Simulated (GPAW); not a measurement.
# Magnetic state of Fe2 Mo2 Fe2 001 from several starts, part 2 of 2

Wanted: the moments of Fe2 Mo2 Fe2 001 and the energy of each order that was tried.

GPAW 26.7.0; PBE; plane waves with GPAW's PAW setups, scalar-relativistic.

So far. Step 2 (Start 1: ferro ++++): After 52 cycles the largest moment stands at 2.81 μB.

### Step 3. Order 2, typed as antiferro ++--

Another pattern of signs weighs the neighbour shells otherwise.

File order2.py:

```python
import json
import numpy as np
from ase import Atoms
from ase.parallel import paropen, parprint
from gpaw import GPAW

atoms = Atoms(['Fe', 'Fe', 'Mo', 'Mo', 'Fe', 'Fe'],
    cell=[[3.147, 0.0, 0.0],
         [0.0, 3.147, 0.0],
         [0.0, 0.0, 18.720782]],
    scaled_positions=[[0.0, 0.0, 0.320499],
         [0.5, 0.5, 0.384144],
         [0.0, 0.0, 0.457983],
         [0.5, 0.5, 0.542017],
         [0.0, 0.0, 0.615856],
         [0.5, 0.5, 0.679501]],
    pbc=True,
    magmoms=[2.6, 2.6, 0.0, 0.0, -2.6, -2.6])
atoms.calc = GPAW(mode={'name': 'pw', 'ecut': 450},
    xc='PBE',
    kpts={'size': (20, 20, 1), 'gamma': True},
    occupations={'name': 'fermi-dirac', 'width': 0.05},
    convergence={'density': 1e-05, 'energy': 1e-05},
    maxiter=200,
    mixer={'name': 'pulay', 'beta': 0.03, 'nmaxold': 8, 'weight': 100},
    symmetry={'tolerance': 1e-4},
    txt='order2.txt')
e = atoms.get_potential_energy(force_consistent=True)
res = {'free_energy': e, 'energy_sigma0': atoms.get_potential_energy(), 'fermi_energy': atoms.calc.get_fermi_level()}
res['moments'] = atoms.get_magnetic_moments().tolist()
res['total'] = atoms.get_magnetic_moment()
parprint('site moments (muB):', np.round(res['moments'], 3))
parprint(f"total moment: {res['total']:.3f} muB")
parprint(f'free energy: {e:.6f} eV')
atoms.calc.write('order2.gpw')
with paropen('results.json', 'w') as f:
    json.dump(res, f)
```

On the command line:

```console
$ OMP_NUM_THREADS=1 mpirun -n 4 gpaw python order2.py > order2.log
```

Numbers of over 12 decimals in the logs are rounded to 6 here.

The log of the run:

```text
site moments (muB): [ 2.81   2.022 -0.172  0.172 -2.022 -2.81 ]
total moment: 0.000 muB
free energy: -54.660033 eV

--- order2.txt ---
Input parameters:
  mode=PW(ecut=450),
  convergence={'density': 1e-05, 'energy': 1e-05},
  kpts=MonkhorstPack(size=(20, 20, 1), gamma=True),
  maxiter=200,
  mixer=Pulay(name='pulay', nmaxold=8, beta=0.03, weight=100, sigma=0.015, g_ss=None),
  occupations=Occupations(name='fermi-dirac', width=0.05),
  symmetry=Symmetry(tolerance=0.0001),
  xc=XC(name='PBE')

Diagonalizing LCAO Hamiltonian
Converting LCAO to pw mode
   .-------.
  /|       |
 * |       |
 | |       |
 | |       |
 | |       |
 | |       |
 | |       |
 | |  Fe   |
 | |       |
 | |       |
 Fe|       |
 | |  Mo   |
 | |       |
 Mo|       |
 | |  Fe   |
 | |       |
 | |       |
 Fe|       |
 | |       |
 | |       |
 | |       |
 | |       |
 | .-------.
 |/       /
 *-------*

Atoms  # Å, Bohr magnetons
|   | symbol |        x |        y |         z |    initial magnetic moments |
|---|--------|----------|----------|-----------|-----------------------------|
| 0 |     Fe | 0.000000 | 0.000000 |  5.999992 | ( 0.0000,  0.0000,  2.6000) |
| 1 |     Fe | 1.573500 | 1.573500 |  7.191476 | ( 0.0000,  0.0000,  2.6000) |
| 2 |     Mo | 0.000000 | 0.000000 |  8.573800 | ( 0.0000,  0.0000,  0.0000) |
| 3 |     Mo | 1.573500 | 1.573500 | 10.146982 | ( 0.0000,  0.0000,  0.0000) |
| 4 |     Fe | 0.000000 | 0.000000 | 11.529306 | ( 0.0000,  0.0000, -2.6000) |
| 5 |     Fe | 1.573500 | 1.573500 | 12.720790 | ( 0.0000,  0.0000, -2.6000) |

Unit cell  # Å
| periodic |        x |        y |         z |   lengths |    angles |
|----------|----------|----------|-----------|-----------|-----------|
|      yes | 3.147000 | 0.000000 |  0.000000 |  3.147000 | 90.000000 |
|      yes | 0.000000 | 3.147000 |  0.000000 |  3.147000 | 90.000000 |
|      yes | 0.000000 | 0.000000 | 18.720782 | 18.720782 | 90.000000 |

Number of symmetries: 8

BZ-sampling:
  Number of BZ points: 400
  Number of IBZ points: 66

  Monkhorst-Pack size: [20, 20, 1]
  Monkhorst-Pack shift: [0.025, 0.025, 0.0]

Plane wave coefficients: 4077
Cutoff: 450.000000 eV

Spin-components: 2 (collinear spins)
Bands:           40
Projectors:      36
Spin-degeneracy: 1
Datatype:        complex128

Parallelization:
  kpt:    4
  domain: 1
  band:   1

Density:
  Valence electrons: 60.0
  Components: 2
  Grid points: [16 16 96]
  Charge: 0.0  # |e|

Potential:
  Grid points: [16 16 96]

[... setups left out ...]
Reference energy: -358745.963663  # eV

eigensolver:
  PPCG
  Converge bands: occupied
  niter=2

density mixing:
  Pulay-Mixer
  Linear mixing parameters: 0.03
  Old densities: 8
  Fourier metric: weight=100, sigma=0.015

occupation numbers:
  Fermi-Dirac:
    width: 0.0500  # eV

poisson solver:
  ecut: 3600.000000  # eV

xc functional:
  name: PBE with 2 nearest neighbor stencil

convergence criteria:
- Maximum integral of absolute [dens]ity change: 1e-05 electrons / valence electron
- Maximum [total energy] change in last 3 cyles: 1e-05 eV / valence electron
- Maximum integral of absolute [eigenst]ate change: 4e-08 eV^2 / valence electron
maximum number of iterations: 200

SCF iterations
|iter     |      energy | eigst |  dens |  magmom |
|---------|-------------|-------|-------|---------|
|iter:   1|       0s |  -60.634808 | +0.41 |       |  +0.0000|
|iter:   2|       4s |  -58.012063 | -0.81 | -0.71 |  -0.0000|
|iter:   3|       9s |  -56.683518 | -1.25 | -0.82 |  +0.0000|
|iter:   4|      13s |  -56.004520 | -1.67 | -0.93 |  -0.0000|
|iter:   5|      18s |  -54.486335 | -0.43 | -0.98 |  +0.0000|
|iter:   6|      23s |  -54.622867 | -1.62 | -1.26 |  +0.0000|
|iter:   7|      27s |  -54.525799 | -1.98 | -1.21 |  +0.0000|
|iter:   8|      32s |  -54.442711 | -1.54 | -1.33 |  -0.0000|
|iter:   9|      36s |  -54.454128 | -3.15 | -1.49 |  +0.0000|
|iter:  10|      41s |  -54.552547 | -2.14 | -1.49 |  -0.0000|
[... 32 iterations left out ...]
|iter:  43|     187s |  -54.624859c| -7.64c| -4.25 |  +0.0000|
|iter:  44|     192s |  -54.624861c| -7.73c| -4.33 |  +0.0000|
|iter:  45|     194s |  -54.624861c| -8.39c| -4.40 |  -0.0000|
|iter:  46|     196s |  -54.624861c| -8.17c| -4.46 |  -0.0000|
|iter:  47|     198s |  -54.624861c| -8.08c| -4.57 |  -0.0000|
|iter:  48|     200s |  -54.624861c| -8.20c| -4.71 |  -0.0000|
|iter:  49|     202s |  -54.624861c| -8.69c| -4.78 |  +0.0000|
|iter:  50|     204s |  -54.624861c| -8.60c| -4.82 |  +0.0000|
|iter:  51|     207s |  -54.624861c| -8.63c| -4.96 |  +0.0000|
|iter:  52|     209s |  -54.624861c| -8.84c| -5.02c|  +0.0000|

Converged in 52 steps
Energy contributions relative to reference atoms: (reference = -358745.963663)

Energy contributions:
  Kinetic:           1.034389
  Coulomb:          -7.857842
  Zero:             -0.037818
  External:          0.000000
  Xc:              -47.728418
  Entropy:          -0.070344
  Spinorbit:         0.000000
  ----------------------------
  Free energy:     -54.660033
  Extrapolated:    -54.624861

dipole moment: (-27.122851, -27.122851, -0.000365)  # |e|*Ang

Total magnetic moment: (0.000000, 0.000000, 0.000000)

Local magnetic moments
|        x |        y |         z |
|----------|----------|-----------|
| 0.000000 | 0.000000 |  2.810046 |  # Fe   0
| 0.000000 | 0.000000 |  2.022046 |  # Fe   1
| 0.000000 | 0.000000 | -0.171993 |  # Mo   2
| 0.000000 | 0.000000 |  0.171993 |  # Mo   3
| 0.000000 | 0.000000 | -2.022046 |  # Fe   4
| 0.000000 | 0.000000 | -2.810045 |  # Fe   5

Fermi level: 2.766
Eigenvalues  # (at kpt = [-0.000, -0.000, 0.000])
| band index |      eig [eV] | occ [0-1] |      eig [eV] | occ [0-1] |
|------------|---------------|-----------|---------------|-----------|
|          0 |       -58.358 |     1.000 |       -58.358 |     1.000 |
|        ... |               |           |               |           |
|         22 |         0.932 |     1.000 |         0.932 |     1.000 |
|         23 |         1.321 |     1.000 |         1.321 |     1.000 |
|         24 |         1.575 |     1.000 |         1.575 |     1.000 |
|         25 |         1.793 |     1.000 |         1.793 |     1.000 |
|         26 |         1.793 |     1.000 |         1.793 |     1.000 |
|         27 |         1.847 |     1.000 |         1.847 |     1.000 |
|         28 |         2.437 |     0.999 |         2.437 |     0.999 |
|         29 |         2.437 |     0.999 |         2.437 |     0.999 |
|         30 |         2.780 |     0.430 |         2.780 |     0.430 |
|         31 |         2.840 |     0.184 |         2.840 |     0.184 |
|         32 |         3.147 |     0.000 |         3.147 |     0.000 |
|         33 |         3.277 |     0.000 |         3.277 |     0.000 |
|         34 |         3.277 |     0.000 |         3.277 |     0.000 |
|         35 |         3.353 |     0.000 |         3.353 |     0.000 |
|         36 |         4.214 |     0.000 |         4.214 |     0.000 |
|         37 |         4.224 |     0.000 |         4.224 |     0.000 |
|        ... |               |           |               |           |
|         39 |         4.824 |     0.000 |         4.824 |     0.000 |

No gap
No difference between direct/indirect transitions
```

Wall time 3.7 min (4 MPI ranks of INTEL XEON PLATINUM 8581C at 2.10GHz (Emerald Rapids), shared host); peak memory 1.3 GiB; 15 min of CPU time.

Spin moment in the augmentation sphere by atom:

```
atom  spin moment in the augmentation sphere (μB)
 Fe1                                         2.81
 Fe2                                         2.02
 Mo3                                        -0.17
 Mo4                                         0.17
 Fe5                                        -2.02
 Fe6                                        -2.81
```

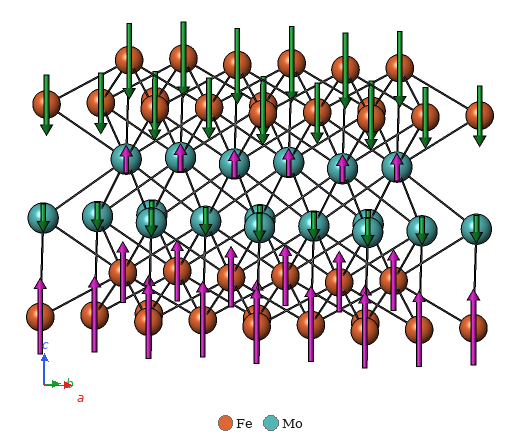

Spin moment in the augmentation sphere as arrows, the longest 2.81 μB. Up and down stand for the sign. Arrows give size and sign along the axis of quantisation, drawn up and down the page. Each arrow also spans its atom, so small moments look longer than they are. The two directions have two colours. 3×2×1 cells are drawn. Some periodic images of atoms are drawn too.

Numbers from this step:

- magnetization: 0 μB
- final state: antiferromagnetic

It lies 9.52 meV a seeded atom over the first start, and its largest moment is 2.81 μB against 2.81 μB.

### Step 4. The states side by side

These are free energies at a smearing of 0.05 eV, so its entropy term is in the differences. They are divided by the number of seeded atoms, so that cells of unlike size compare.

Orders:

```
         start        final state  typed order kept  energy over the lowest (meV a seeded atom)  largest site moment (μB)  net moment (μB a primitive cell)  mesh matched  CPU time (s)
    ferro ++++      ferromagnetic               yes                                           0                     2.812                             9.198           yes         981.5
antiferro ++--  antiferromagnetic               yes                                       9.521                      2.81                                 0           yes         883.5
```

### Step 5. What came out

```json
{
 "lowest state found": "ferromagnetic (typed ferro ++++)",
 "largest site moment": "2.81 μB",
 "next state": "antiferromagnetic, 9.52 meV a seeded atom higher"
}
```

In words: The lowest state found is ferromagnetic, reached from the start ferro ++++, with moments up to 2.81 μB. The next state costs 9.5 meV a seeded atom. This is the lowest of 2 finished starts, no proof of the ground state.

[Logs and program files are shortened in this print: banners, set-up blocks, solver, clock and traceback lines can be left out without a mark of their own.]

[Logs are printed without paths, hosts, clocks, repeated set-up lines and the standing remarks that a program may print on its own settings, such as how far it seeks lower states.]

[Hosts, paths, dates, database ids (printed as entryN), source tags and the programs' standing remarks are cut or masked in the printed files.]

[Where a cell is said to come from a database of computed structures, the database is the Materials Project.]
